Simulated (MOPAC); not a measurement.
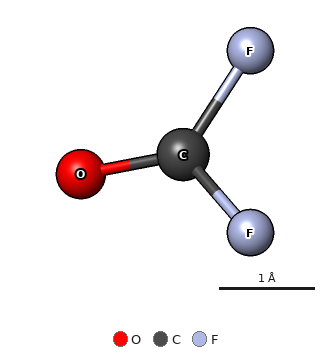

Fig. 1: The structure (ball-and-stick view, seen at a tilt). Bond lengths as drawn: C–F 1.31 Å and C–O 1.18 Å.

## Frequency calculation, with input and output: CF2O

- system: CF2O
- method: PM6-DH+, closed shell, dispersion DH+ (MOPAC 23.2.5)

The geometry was optimised with PM6-DH+.

Input file (cf2o.mop)
```
pm6-dh+ charge=0 force thermo aux(precision=6) t=10m threads=1
job CF2O

O     -1.253332 +1    -0.168017 +1     0.152927 +1
C     -0.091652 +1    -0.016869 +1     0.009871 +1
F      0.855583 +1    -0.820808 +1     0.435715 +1
F      0.492349 +1     0.986279 +1    -0.604579 +1
```

Run on 1 thread of Arm Neoverse N1, 98 GiB of memory available, shared host.

Launched with:
```bash
mopac cf2o.mop
```

Log
```
MOPAC v23.2.5
PM6-DH+ CALCULATION RESULTS

 *  PM6-DH+    - CORRECT DISPERSION AND HYDROGEN BOND TERMS USING PM6-DH+
 *
 *
 *
 *                 CHARGE ON SYSTEM = 0
 *
 *
 *
 *  FORCE      - FORCE CALCULATION SPECIFIED
 *  THREADS=1  - MULTI-THREADING NOT USED
 *  AUX        - OUTPUT AUXILIARY INFORMATION
 *  THERMO     - THERMODYNAMIC QUANTITIES TO BE CALCULATED
pm6-dh+ charge=0 force thermo aux(precision=6) t=10m threads=1
 job CF2O

   ATOM   CHEMICAL          X               Y               Z
  NUMBER   SYMBOL      (ANGSTROMS)     (ANGSTROMS)     (ANGSTROMS)

     1       O         -1.25333200  *  -0.16801700  *   0.15292700  *
     2       C         -0.09165200  *  -0.01686900  *   0.00987100  *
     3       F          0.85558300  *  -0.82080800  *   0.43571500  *
     4       F          0.49234900  *   0.98627900  *  -0.60457900  *

          CARTESIAN COORDINATES

    NO.       ATOM           X           Y           Z

     1         O         -1.2533     -0.1680      0.1529
     2         C         -0.0917     -0.0169      0.0099
     3         F          0.8556     -0.8208      0.4357
     4         F          0.4923      0.9863     -0.6046

 "Third-Generation Hydrogen-Bonding Corrections for Semiempirical QM Methods and Force Fields"

           Empirical Formula: C O F2  =     4 atoms

      MOLECULAR POINT GROUP   :   C2v

      RHF CALCULATION, NO. OF DOUBLY OCCUPIED LEVELS = 12

          HEAT OF FORMATION =    -139.700458 KCALS/MOLE

          CARTESIAN COORDINATE DERIVATIVES

   NUMBER  ATOM         X            Y            Z

     1       O     -0.000207    -0.000271     0.001675
     2       C     -0.000249    -0.000766    -0.004216
     3       F      0.000759     0.000976     0.001270
     4       F     -0.000304     0.000059     0.001271

 DIPOLE           X         Y         Z       TOTAL
 POINT-CHG.     0.822    -0.000    -0.000     0.822
 HYBRID         0.051    -0.000    -0.000     0.051
 SUM            0.873    -0.000    -0.000     0.873

          GRADIENT NORM =   0.00512

          MOLECULAR WEIGHT =   66.01

          ROTATIONAL CONSTANTS IN CM(-1)

          A =    0.39614956   B =    0.38712096   C =    0.19579161

           PRINCIPAL MOMENTS OF INERTIA IN UNITS OF 10**(-40)*GRAM-CM**2

          A =       70.6621   B =       72.3101   C =      142.9722

          ORIENTATION OF MOLECULE IN FORCE CALCULATION

    NO.       ATOM         X         Y         Z

     1          O      -1.3419    0.0000   -0.0000
     2          C      -0.1617    0.0000   -0.0000
     3          F       0.6161    1.0583   -0.0000
     4          F       0.6161   -1.0583    0.0000

    FIRST DERIVATIVES WILL BE USED IN THE CALCULATION OF SECOND DERIVATIVES

          ESTIMATED TIME TO COMPLETE CALCULATION =        0.00 SECONDS

    FOR POINT-GROUP C2v  THERE ARE   4 UNIQUE SYMMETRY FUNCTIONS.

 STEP:   1 TIME =     0.01 SECS, INTEGRAL =      0.01 TIME LEFT:    599.99
 STEP:   2 TIME =     0.00 SECS, INTEGRAL =      0.01 TIME LEFT:    599.99
 STEP:   3 TIME =     0.00 SECS, INTEGRAL =      0.01 TIME LEFT:    599.99
 STEP:   4 TIME =     0.01 SECS, INTEGRAL =      0.02 TIME LEFT:    599.98
 STEP:   5 TIME =     0.00 SECS, INTEGRAL =      0.02 TIME LEFT:    599.98
 STEP:   6 TIME =     0.00 SECS, INTEGRAL =      0.02 TIME LEFT:    599.98
 STEP:   7 TIME =     0.01 SECS, INTEGRAL =      0.02 TIME LEFT:    599.98
 STEP:   8 TIME =     0.00 SECS, INTEGRAL =      0.02 TIME LEFT:    599.98
 STEP:   9 TIME =     0.01 SECS, INTEGRAL =      0.03 TIME LEFT:    599.97
 STEP:  10                       INTEGRAL =      0.03 TIME LEFT:    599.97
 STEP:  11                       INTEGRAL =      0.03 TIME LEFT:    599.97
 STEP:  12                       INTEGRAL =      0.03 TIME LEFT:    599.97

(To convert to Hartree/Bohr^2, multiply by (10^(-21) x N x a0^2)/(4.184 x 627.51) =  0.0642)

           FORCE MATRIX IN MILLIDYNES/ANGSTROM

                  O  1       C  2       F  3       F  4
 ------------------------------------------------------
     O    1  15.459637
     C    2  13.225746  20.001033
     F    3   1.514271   6.043936   8.137170
     F    4   1.514516   6.043884   1.532303   8.137170

          HEAT OF FORMATION =    -139.700458 KCALS/MOLE

          ZERO POINT ENERGY       8.404 KCAL/MOL

           NORMAL COORDINATE ANALYSIS (Total motion = 1 Angstrom)

   Root No.       1         2         3         4         5         6

                 1 A1      1 B2      1 B1      2 A1      2 B2      3 A1

                 474.8     475.5     605.0    1049.3    1325.3    1948.5

           1   -0.2054   -0.0000    0.0000    0.2726    0.0000   -0.3543
           2   -0.0000    0.3360   -0.0000   -0.0000   -0.0064   -0.0000
           3   -0.0000   -0.0000   -0.1776    0.0000    0.0000   -0.0000
           4   -0.2045    0.0000   -0.0000    0.1585   -0.0000    0.5555
           5   -0.0000   -0.2164    0.0000    0.0000    0.5625    0.0000
           6   -0.0000    0.0000    0.5955    0.0000   -0.0000    0.0000
           7    0.1511   -0.2115    0.0000   -0.1649   -0.1257   -0.0264
           8   -0.2534   -0.0731   -0.0000   -0.2318   -0.1751   -0.0365
           9    0.0000    0.0000   -0.1135    0.0000    0.0000   -0.0000
          10    0.1511    0.2115    0.0000   -0.1649    0.1257   -0.0264
          11    0.2534   -0.0731   -0.0000    0.2318   -0.1751    0.0365
          12   -0.0000    0.0000   -0.1135   -0.0000    0.0000   -0.0000

           MASS-WEIGHTED COORDINATE ANALYSIS (NORMAL COORDINATES)

   Root No.       1         2         3         4         5         6

                 1 A1      1 B2      1 B1      2 A1      2 B2      3 A1

                 474.8     475.5     605.0    1049.3    1325.3    1948.5

           1   -0.3879   -0.0000    0.0000    0.5103    0.0000   -0.5888
           2   -0.0000    0.6503   -0.0000   -0.0000   -0.0108   -0.0000
           3   -0.0000   -0.0000   -0.3099    0.0000    0.0000   -0.0000
           4   -0.3346    0.0000   -0.0000    0.2571   -0.0000    0.8000
           5   -0.0000   -0.3629    0.0000    0.0000    0.8262    0.0000
           6   -0.0000    0.0000    0.9005    0.0000   -0.0000    0.0000
           7    0.3110   -0.4460    0.0000   -0.3364   -0.2322   -0.0479
           8   -0.5216   -0.1541   -0.0000   -0.4728   -0.3235   -0.0662
           9    0.0000    0.0000   -0.2158    0.0000    0.0000   -0.0000
          10    0.3110    0.4460    0.0000   -0.3364    0.2323   -0.0479
          11    0.5216   -0.1541   -0.0000    0.4728   -0.3235    0.0662
          12   -0.0000    0.0000   -0.2158   -0.0000    0.0000   -0.0000

          DESCRIPTION OF VIBRATIONS

 VIBRATION          1    1A1         ATOM PAIR     ENERGY CONTRIBUTION    RADIAL
 FREQUENCY           474.81         C 2 -- F 4         +32.6% (116.6%)      0.2%
 TRANSITION DIPOLE   1.3443         C 2 -- F 3         +32.6% (116.6%)      0.2%
 TRAVEL (Ang.)       0.1581         F 3 -- F 4         +23.1% ( 98.2%)    100.0%
 REDUCED MASS        5.6803         O 1 -- C 2         +11.7% ( 69.9%)    100.0%
 EFFECTIVE MASS     18.2021
 FORCE CONSTANT      0.7545

 VIBRATION          2    1B2         ATOM PAIR     ENERGY CONTRIBUTION    RADIAL
 FREQUENCY           475.50         O 1 -- C 2         +33.8% (101.9%)      0.0%
 TRANSITION DIPOLE   2.2417         F 3 -- F 4         +30.2% ( 96.4%)      0.0%
 TRAVEL (Ang.)       0.1692         C 2 -- F 4         +18.0% ( 74.5%)      3.8%
 REDUCED MASS        4.9541         C 2 -- F 3         +18.0% ( 74.5%)      3.8%
 EFFECTIVE MASS     17.2907
 FORCE CONSTANT      0.6599

 VIBRATION          3    1B1         ATOM PAIR     ENERGY CONTRIBUTION    RADIAL
 FREQUENCY           604.97         O 1 -- C 2         +35.7% ( 90.7%)      0.0%
 TRANSITION DIPOLE   2.0281         C 2 -- F 3         +31.9% ( 85.7%)      0.0%
 TRAVEL (Ang.)       0.1171         C 2 -- F 4         +31.9% ( 85.7%)      0.0%
 REDUCED MASS        8.1265         F 3 -- F 4          +0.4% (  9.3%)      0.0%
 EFFECTIVE MASS     12.9612
 FORCE CONSTANT      1.7523

 VIBRATION          4    2A1         ATOM PAIR     ENERGY CONTRIBUTION    RADIAL
 FREQUENCY          1049.28         F 3 -- F 4         +31.1% ( 70.8%)    100.0%
 TRANSITION DIPOLE   1.5747         C 2 -- F 3         +29.7% ( 69.2%)     93.2%
 TRAVEL (Ang.)       0.1086         C 2 -- F 4         +29.7% ( 69.2%)     93.2%
 REDUCED MASS        5.4460         O 1 -- C 2          +9.6% ( 39.3%)    100.0%
 EFFECTIVE MASS     17.7168
 FORCE CONSTANT      3.5327

 VIBRATION          5    2B2         ATOM PAIR     ENERGY CONTRIBUTION    RADIAL
 FREQUENCY          1325.33         C 2 -- F 4         +35.8% ( 86.5%)     82.3%
 TRANSITION DIPOLE   5.4210         C 2 -- F 3         +35.8% ( 86.5%)     82.3%
 TRAVEL (Ang.)       0.0881         O 1 -- C 2         +22.9% ( 69.2%)      0.0%
 REDUCED MASS        6.5534         F 3 -- F 4          +5.4% ( 33.6%)      0.0%
 EFFECTIVE MASS     14.0647
 FORCE CONSTANT      6.7822

 VIBRATION          6    3A1         ATOM PAIR     ENERGY CONTRIBUTION    RADIAL
 FREQUENCY          1948.50         O 1 -- C 2         +52.5% ( 98.8%)    100.0%
 TRANSITION DIPOLE   6.3070         C 2 -- F 4         +23.7% ( 66.4%)     42.7%
 TRAVEL (Ang.)       0.0711         C 2 -- F 3         +23.7% ( 66.4%)     42.7%
 REDUCED MASS        6.8439         F 3 -- F 4          +0.2% (  5.4%)    100.0%
 EFFECTIVE MASS     13.4194
 FORCE CONSTANT     15.3093

      SYMMETRY NUMBER FOR POINT-GROUP C2v =  2

          SYSTEM IS A GROUND STATE

 job CF2O

          MOLECULE IS NOT LINEAR

          THERE ARE  6 GENUINE VIBRATIONS IN THIS SYSTEM
          THIS THERMODYNAMICS CALCULATION IS LIMITED TO
          MOLECULES WHICH HAVE NO INTERNAL ROTATIONS

                    CALCULATED THERMODYNAMIC PROPERTIES
                                          *
   TEMP. (K)   PARTITION FUNCTION   H.O.F.    ENTHALPY  HEAT CAPACITY ENTROPY
                                   KCAL/MOL   CAL/MOLE    CAL/K/MOL  CAL/K/MOL

 298.00  VIB.     0.1318D+01                   429.0884     4.1059     1.9885
         ROT.     0.1525D+05                   888.2803     2.9808    22.1216
         INT.     0.2009D+05                  1317.3687     7.0867    24.1101
         TRA.     0.5185D+27                  1480.4672     4.9680    38.4775
         TOT.                     -139.700    2797.8359    12.0547    62.5876

 200.00  VIB.     0.1084D+01                   116.4874     2.1973     0.7418
         ROT.     0.8382D+04                   596.1613     2.9808    20.9329
         INT.     0.9082D+04                   712.6487     5.1781    21.6747
         TRA.     0.2851D+27                   993.6021     4.9680    36.4964
         TOT.                     -140.792    1706.2508    10.1461    58.1711

 210.00  VIB.     0.1100D+01                   139.5404     2.4126     0.8543
         ROT.     0.9018D+04                   625.9693     2.9808    21.0783
         INT.     0.9922D+04                   765.5098     5.3935    21.9326
         TRA.     0.3067D+27                  1043.2822     4.9680    36.7388
         TOT.                     -140.690    1808.7920    10.3615    58.6714

 220.00  VIB.     0.1119D+01                   164.7263     2.6238     0.9714
         ROT.     0.9670D+04                   655.7774     2.9808    21.2170
         INT.     0.1082D+05                   820.5037     5.6046    22.1884
         TRA.     0.3289D+27                  1092.9623     4.9680    36.9699
         TOT.                     -140.585    1913.4660    10.5726    59.1583

 230.00  VIB.     0.1139D+01                   192.0007     2.8303     1.0926
         ROT.     0.1034D+05                   685.5855     2.9808    21.3495
         INT.     0.1177D+05                   877.5862     5.8111    22.4421
         TRA.     0.3515D+27                  1142.6424     4.9680    37.1907
         TOT.                     -140.478    2020.2286    10.7791    59.6328

 240.00  VIB.     0.1160D+01                   221.3162     3.0320     1.2173
         ROT.     0.1102D+05                   715.3935     2.9808    21.4764
         INT.     0.1278D+05                   936.7097     6.0128    22.6937
         TRA.     0.3747D+27                  1192.3226     4.9680    37.4022
         TOT.                     -140.369    2129.0323    10.9808    60.0959

 250.00  VIB.     0.1183D+01                   252.6237     3.2287     1.3451
         ROT.     0.1171D+05                   745.2016     2.9808    21.5981
         INT.     0.1386D+05                   997.8253     6.2095    22.9431
         TRA.     0.3984D+27                  1242.0027     4.9680    37.6050
         TOT.                     -140.258    2239.8279    11.1775    60.5481

 260.00  VIB.     0.1208D+01                   285.8738     3.4205     1.4755
         ROT.     0.1242D+05                   775.0097     2.9808    21.7150
         INT.     0.1501D+05                  1060.8835     6.4013    23.1904
         TRA.     0.4225D+27                  1291.6828     4.9680    37.7998
         TOT.                     -140.146    2352.5663    11.3693    60.9903

 270.00  VIB.     0.1235D+01                   321.0176     3.6074     1.6081
         ROT.     0.1315D+05                   804.8177     2.9808    21.8275
         INT.     0.1623D+05                  1125.8353     6.5882    23.4356
         TRA.     0.4471D+27                  1341.3629     4.9680    37.9873
         TOT.                     -140.031    2467.1982    11.5563    61.4229

 280.00  VIB.     0.1263D+01                   358.0067     3.7896     1.7426
         ROT.     0.1388D+05                   834.6258     2.9808    21.9359
         INT.     0.1754D+05                  1192.6325     6.7704    23.6785
         TRA.     0.4722D+27                  1391.0430     4.9680    38.1680
         TOT.                     -139.915    2583.6755    11.7384    61.8464

 290.00  VIB.     0.1293D+01                   396.7943     3.9671     1.8787
         ROT.     0.1464D+05                   864.4339     2.9808    22.0405
         INT.     0.1892D+05                  1261.2281     6.9479    23.9191
         TRA.     0.4977D+27                  1440.7231     4.9680    38.3423
         TOT.                     -139.796    2701.9512    11.9160    62.2615

 300.00  VIB.     0.1324D+01                   437.3345     4.1402     2.0161
         ROT.     0.1540D+05                   894.2419     2.9808    22.1415
         INT.     0.2039D+05                  1331.5764     7.1210    24.1576
         TRA.     0.5237D+27                  1490.4032     4.9680    38.5107
         TOT.                     -139.676    2821.9796    12.0890    62.6684

 310.00  VIB.     0.1358D+01                   479.5831     4.3088     2.1546
         ROT.     0.1618D+05                   924.0500     2.9808    22.2393
         INT.     0.2196D+05                  1403.6331     7.2896    24.3939
         TRA.     0.5501D+27                  1540.0833     4.9680    38.6736
         TOT.                     -139.555    2943.7164    12.2577    63.0675

 320.00  VIB.     0.1393D+01                   523.4972     4.4733     2.2940
         ROT.     0.1696D+05                   953.8580     2.9808    22.3339
         INT.     0.2362D+05                  1477.3553     7.4541    24.6279
         TRA.     0.5769D+27                  1589.7634     4.9680    38.8314
         TOT.                     -139.431    3067.1187    12.4221    63.4593

 330.00  VIB.     0.1429D+01                   569.0353     4.6337     2.4341
         ROT.     0.1777D+05                   983.6661     2.9808    22.4256
         INT.     0.2539D+05                  1552.7014     7.6145    24.8598
         TRA.     0.6042D+27                  1639.4435     4.9680    38.9843
         TOT.                     -139.306    3192.1449    12.5825    63.8440

 340.00  VIB.     0.1468D+01                   616.1572     4.7901     2.5748
         ROT.     0.1858D+05                  1013.4742     2.9808    22.5146
         INT.     0.2727D+05                  1629.6314     7.7709    25.0894
         TRA.     0.6318D+27                  1689.1236     4.9680    39.1326
         TOT.                     -139.180    3318.7550    12.7389    64.2220

 350.00  VIB.     0.1508D+01                   664.8241     4.9427     2.7159
         ROT.     0.1940D+05                  1043.2822     2.9808    22.6010
         INT.     0.2926D+05                  1708.1063     7.9235    25.3169
         TRA.     0.6599D+27                  1738.8037     4.9680    39.2766
         TOT.                     -139.051    3446.9100    12.8915    64.5935

 360.00  VIB.     0.1550D+01                   714.9981     5.0915     2.8572
         ROT.     0.2024D+05                  1073.0903     2.9808    22.6850
         INT.     0.3138D+05                  1788.0884     8.0723    25.5422
         TRA.     0.6884D+27                  1788.4838     4.9680    39.4165
         TOT.                     -138.922    3576.5722    13.0404    64.9587

 370.00  VIB.     0.1594D+01                   766.6428     5.2368     2.9987
         ROT.     0.2109D+05                  1102.8984     2.9808    22.7667
         INT.     0.3362D+05                  1869.5412     8.2176    25.7654
         TRA.     0.7173D+27                  1838.1639     4.9680    39.5526
         TOT.                     -138.791    3707.7051    13.1856    65.3180

 380.00  VIB.     0.1640D+01                   819.7227     5.3786     3.1402
         ROT.     0.2195D+05                  1132.7064     2.9808    22.8461
         INT.     0.3600D+05                  1952.4291     8.3594    25.9864
         TRA.     0.7466D+27                  1887.8440     4.9680    39.6851
         TOT.                     -138.658    3840.2731    13.3274    65.6715

 390.00  VIB.     0.1688D+01                   874.2032     5.5170     3.2818
         ROT.     0.2282D+05                  1162.5145     2.9808    22.9236
         INT.     0.3852D+05                  2036.7177     8.4978    26.2053
         TRA.     0.7762D+27                  1937.5242     4.9680    39.8142
         TOT.                     -138.524    3974.2418    13.4658    66.0195

 400.00  VIB.     0.1738D+01                   930.0508     5.6520     3.4231
         ROT.     0.2371D+05                  1192.3226     2.9808    22.9990
         INT.     0.4120D+05                  2122.3734     8.6328    26.4222
         TRA.     0.8063D+27                  1987.2043     4.9680    39.9400
         TOT.                     -138.389    4109.5776    13.6008    66.3621

   *: NOTE: HEATS OF FORMATION ARE RELATIVE TO THE
            ELEMENTS IN THEIR STANDARD STATE AT 298K
              (=  Standard Enthalpy of Formation).

            Hvib:  Zero-point energy is not included.
                   frequencies of less than zero cm-1 are not included.
            Hrot = (3/2)RT
            Htra = (3/2)RT + pV = (5/2)RT

            Heat capacity is Cp, not Cv

           FORCE CONSTANT IN CARTESIAN COORDINATES (Millidynes/A)

    ATOM   CHEMICAL       X               Y               Z
   NUMBER   SYMBOL  FORCE CONSTANT  FORCE CONSTANT  FORCE CONSTANT

      1       O       15.430347        0.903159        0.329110
      2       C       17.888196        8.696526        2.099964
      3       F        3.300280        5.746386        0.189617
      4       F        3.300767        5.745899        0.189617

 *                    *
 * JOB ENDED NORMALLY *
 *                    *

 TOTAL JOB TIME:             0.04 SECONDS

 == MOPAC DONE ==
```

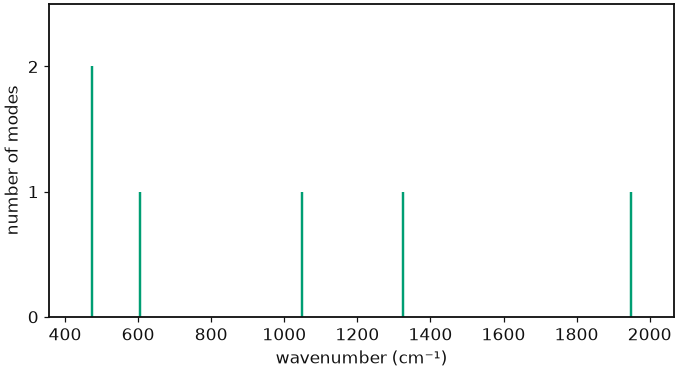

Fig. 2: Harmonic vibrational wavenumbers from the force constants; neighbouring modes closer than 7 cm⁻¹ are counted in one stick. 6 modes from 475 to 1948 cm⁻¹, none imaginary.

Results in brief

```json
{"quantity": "outcome", "value": "converged"}
{"quantity": "heat of formation", "value": "−139.70 kcal/mol"}
{"quantity": "basis functions", "value": "16"}
{"quantity": "zero-point energy", "value": "0.013392 hartree"}
{"quantity": "wavenumbers, lowest and highest", "value": "475 and 1948 cm⁻¹"}
{"quantity": "peak memory", "value": "0.08 GiB"}
```

MOPAC's energies along a path are heats of formation.
